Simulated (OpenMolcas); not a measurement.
# doublet BH+, step by step

Wanted: a series of 9 runs (ROHF/6-31G**, CASSCF(3,5)/6-31G**, CASPT2(3,5)/6-31G**, CASPT2[IPEA 0](3,5)/6-31G**, SC-NEVPT2(3,5)/6-31G**, PC-NEVPT2(3,5)/6-31G**, MC-PDFT[tPBE](3,5)/6-31G**, MRCI(3,5)/6-31G**, and more) of doublet BH+. 

The calculation is run with OpenMolcas 26.06.

1 further run of the same task is left out (set aside as unsound or not needed).

**1. The molecule**

BH+ has 2 atoms, charge +1, and is taken as a doublet. As SMILES of the parent species, `[BH]`. The bond length is the one measured for the parent species. That shape belongs to the parent species and isn't relaxed for this state.

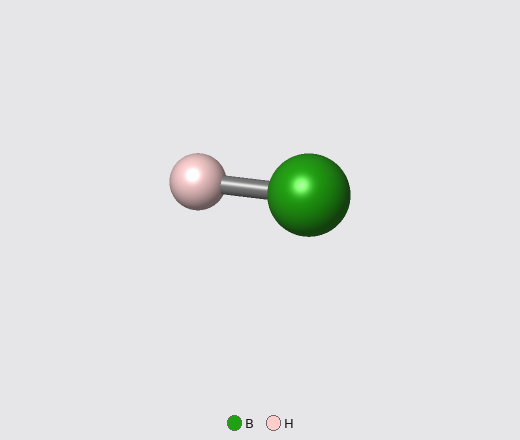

Viewed from a chosen angle; boron green, hydrogen pink.

**2. A single-point energy at ROHF/6-31G(d,p) (spherical functions) (run 1)**

step1.input reads:

```
&GATEWAY
 BasLib = $CurrDir
 Coord
 2
 angstrom
 B        0.000000       0.000000       0.000000
 H        0.000000       0.000000       1.232400
 Basis = 6-31Gss
 Group = NoSym

&SEWARD

&SCF
 UHF
 Charge = 1
 Spin = 2
 PrOrbitals = 1 1

&RASSCF
 FileOrb = $Project.UnaOrb
 Spin = 2
 Nactel = 1 0 0
 Inactive = 2
 Ras2 = 1
 OutOrbitals = Canonical
 OrbListing = Nothing
```

The basis set 6-31G** is read from a file made from the Basis Set Exchange's data (not shown).

Started as:

```sh
$ export MOLCAS_MEM=1860
$ pymolcas step1.input > step1.log
```

Log:

```text
--- Start Module: gateway ---
[...]
--- Stop Module: gateway /rc=_RC_ALL_IS_WELL_ ---
[...]
      Basis functions           19
[...]
--- Start Module: scf ---
[...]
       Convergence after  13 Iterations
[...]
::    Total SCF energy                                -24.8153055985
[...]
      Total spin, S                                     0.5026995027
[...]
--- Stop Module: scf /rc=_RC_ALL_IS_WELL_ ---
--- Start Module: rasscf ---
[...]
      Number of active orbitals                  1
[...]
      Spin quantum number                      0.5
[...]
      Active orbitals                            1
[...]
      Number of CSFs                             1
[...]
      Number of root(s) required                 1
[...]
      Convergence after  7 iterations
[...]
      printout of CI-coefficients larger than  0.05 for root  1
      energy=     -24.813932
      conf/sym  1     Coeff  Weight
             1  u   1.00000 1.00000
      Natural orbitals and occupation numbers for root  1
      sym 1:   1.000000
      ************************************************************************************************************************
      *                                                    Final results                                                     *
[...]
::    RASSCF root number  1 Total energy:    -24.81393187
[...]
      Total electronic charge=    5.000000
      Total            charge=    1.000000
[...]
      Dipole Moment (debye):
      Origin of the operator (angstrom)=    0.0000    0.0000    0.1034
                   X= -6.0457E-16               Y= -1.1498E-16               Z=  2.8959E-01           Total=  2.8959E-01
      Center of Charge (angstrom)
[...]
--- Stop Module: rasscf /rc=_RC_ALL_IS_WELL_ ---
[...]
```

It took 1.4 s on 1 thread of Intel Xeon 6975P-C (Granite Rapids), shared host; peak memory 0.37 GiB.

**3. A single-point energy at CASSCF(3,5)/6-31G(d,p) (spherical functions) (run 2)**

step2.input reads:

```
* BH CASSCF
>>> EXPORT MOLCAS_PRINT=2

&GATEWAY
  BasLib=$CurrDir
  Coord
  2
  angstrom
  B        0.000000       0.000000       0.000000
  H        0.000000       0.000000       1.232400
  Basis=6-31Gss
  Group=NoSym

&SEWARD

&RASSCF
  FileOrb=$CurrDir/step1.RasOrb
  Spin=2
  Nactel=3 0 0
  Inactive=1
  Ras2=5
  OrbListing=Nothing
  OrbAppear=Compact
```

The basis set 6-31G** is read from a file made from the Basis Set Exchange's data (not shown).

Started as:

```sh
$ export MOLCAS_MEM=1860
$ pymolcas step2.input > step2.log
```

Log:

```text
--- Start Module: gateway ---
[...]
--- Stop Module: gateway /rc=_RC_ALL_IS_WELL_ ---
--- Start Module: seward ---
[...]
      Basis functions           19
--- Stop Module: seward /rc=_RC_ALL_IS_WELL_ ---
--- Start Module: rasscf ---
[...]
      Number of active orbitals                  5
[...]
      Spin quantum number                      0.5
[...]
      Active orbitals                            5
[...]
      Number of CSFs                            40
[...]
      Number of root(s) required                 1
[...]
      Convergence after 13 iterations
[...]
      printout of CI-coefficients larger than  0.05 for root  1
      energy=     -24.844179
      conf/sym  11111     Coeff  Weight
             1  2u000  -0.98539 0.97100
             7  u0200  -0.05524 0.00305
             8  0u200  -0.07478 0.00559
            12  ud00u   0.05393 0.00291
            27  u0020  -0.05524 0.00305
            31  0u020  -0.07478 0.00559
[...]
      Natural orbitals and occupation numbers for root  1
      sym 1:   1.953473   0.993515   0.017520   0.017520   0.017972
      ************************************************************************************************************************
      *                                                    Final results                                                     *
[...]
::    RASSCF root number  1 Total energy:    -24.84417940
[...]
      Total electronic charge=    5.000000
      Total            charge=    1.000000
[...]
      Dipole Moment (debye):
      Origin of the operator (angstrom)=    0.0000    0.0000    0.1034
                   X=  1.2120E-15               Y= -7.1171E-15               Z=  3.8099E-01           Total=  3.8099E-01
      Center of Charge (angstrom)
[...]
--- Stop Module: rasscf /rc=_RC_ALL_IS_WELL_ ---
[...]
```

Run time: 1.2 s. Hardware: 1 thread of Intel Xeon 6975P-C (Granite Rapids), shared host; peak memory 0.37 GiB.

Runs 3 to 8 aren't shown in full; the table further down has their settings and results.

**4. A single-point energy at MRACPF(3,5)/6-31G(d,p) (spherical functions) (run 9)**

step9.input reads:

```
>>> EXPORT MOLCAS_PRINT=2

&GATEWAY
  BasLib=$CurrDir
  Coord
  2
  angstrom
  B        0.000000       0.000000       0.000000
  H        0.000000       0.000000       1.232400
  Basis=6-31Gss
  Group=NoSym

&SEWARD

&RASSCF
  FileOrb=$CurrDir/step2.RasOrb
  Spin=2
  Nactel=3 0 0
  Inactive=1
  Ras2=5
  OrbListing=Nothing
  OrbAppear=Compact

&MOTRA
  LumOrb
  Frozen=1

&GUGA
  Electrons=3
  Spin=2
  Inactive=0
  Active=5
  CIAll=1

&MRCI
  ACPF
```

The basis set 6-31G** is read from a file made from the Basis Set Exchange's data (not shown).

Started as:

```sh
$ export MOLCAS_MEM=1860
$ pymolcas step9.input > step9.log
```

Log:

```text
--- Start Module: gateway ---
[...]
--- Stop Module: gateway /rc=_RC_ALL_IS_WELL_ ---
[...]
      Basis functions           19
[...]
      Number of active orbitals                  5
[...]
      Spin quantum number                      0.5
[...]
      Active orbitals                            5
[...]
      Number of CSFs                            40
[...]
      Number of root(s) required                 1
[...]
      Convergence after  4 iterations
[...]
      printout of CI-coefficients larger than  0.05 for root  1
      energy=     -24.844179
      conf/sym  11111     Coeff  Weight
             1  2u000  -0.98539 0.97100
             7  u0200  -0.05524 0.00305
             8  0u200  -0.07478 0.00559
            12  ud00u   0.05393 0.00291
            27  u0020  -0.05524 0.00305
            31  0u020  -0.07478 0.00559
[...]
      Natural orbitals and occupation numbers for root  1
      sym 1:   1.953473   0.993515   0.017520   0.017520   0.017972
      ************************************************************************************************************************
      *                                                    Final results                                                     *
[...]
::    RASSCF root number  1 Total energy:    -24.84417940
[...]
      Dipole Moment (debye):
      Origin of the operator (angstrom)=    0.0000    0.0000    0.1034
                   X= -1.5950E-15               Y=  4.2729E-15               Z=  3.8100E-01           Total=  3.8100E-01
      Center of Charge (angstrom)
[...]
      *** WARNING: Default frozen orbitals is overwritten by user input.
      *** Default values:   1
[...]
--- Start Module: guga ---
[...]
--- Stop Module: guga /rc=_RC_ALL_IS_WELL_ ---
--- Start Module: mrci ---
[...]
       USE THE DEFAULT ACPF G-VALUE GFAC=  0.66666666666666663
[...]
    MR ACPF CALCULATION.
[...]
            REFERENCE CI ENERGY:   -24.84417940
[...]
        ACPF CORRELATION ENERGY:    -0.01764772
                    ACPF ENERGY:   -24.86182712
[...]
      Total electronic charge=    5.000000
      Total            charge=    1.000000
[...]
  ACPF State   1     Total energy:    -24.86182712
[...]
--- Stop Module: mrci /rc=_RC_ALL_IS_WELL_ ---
[...]
```

It took 1.3 s on 1 thread of Intel Xeon 6975P-C (Granite Rapids), shared host; peak memory 0.37 GiB.

**5. The series**

```csv
run,level,active rule,inactive,energy (Eh),wall time
1,ROHF/6-31G** (spherical functions),–,–,-24.813932,1.4 s
2,"CASSCF(3,5)/6-31G** (spherical functions)",full valence,1,-24.844179,1.2 s
3,"CASPT2(3,5)/6-31G** (spherical functions)",full valence,1,-24.857856,1.2 s
4,"CASPT2[IPEA 0](3,5)/6-31G** (spherical functions)",full valence,1,-24.858416,1.2 s
5,"SC-NEVPT2(3,5)/6-31G** (spherical functions)",full valence,1,-24.857422,1.2 s
6,"PC-NEVPT2(3,5)/6-31G** (spherical functions)",full valence,1,-24.857529,1.2 s
7,"MC-PDFT[tPBE](3,5)/6-31G** (spherical functions)",full valence,1,-24.885479,1.3 s
8,"MRCI(3,5)/6-31G** (spherical functions)",full valence,1,-24.861778,1.4 s
9,"MRACPF(3,5)/6-31G** (spherical functions)",full valence,1,-24.861827,1.3 s
```

**6. Outcome**

```
                                quantity         value
run 9, MRACPF(3,5)/6-31G**: total energy  -24.86183 Eh
```

**Reading.** Below the ROHF energy at the same shape and in the same basis (6-31G**): CASSCF(3,5) -30.2 mEh; CASPT2(3,5) -43.9 mEh; CASPT2[IPEA 0](3,5) -44.5 mEh; SC-NEVPT2(3,5) -43.5 mEh; PC-NEVPT2(3,5) -43.6 mEh; MRCI(3,5) -47.8 mEh. Active-space methods hold only the correlation inside their space unless a perturbation or CI step follows. All runs together took 12 s, the longest 1.4 s.
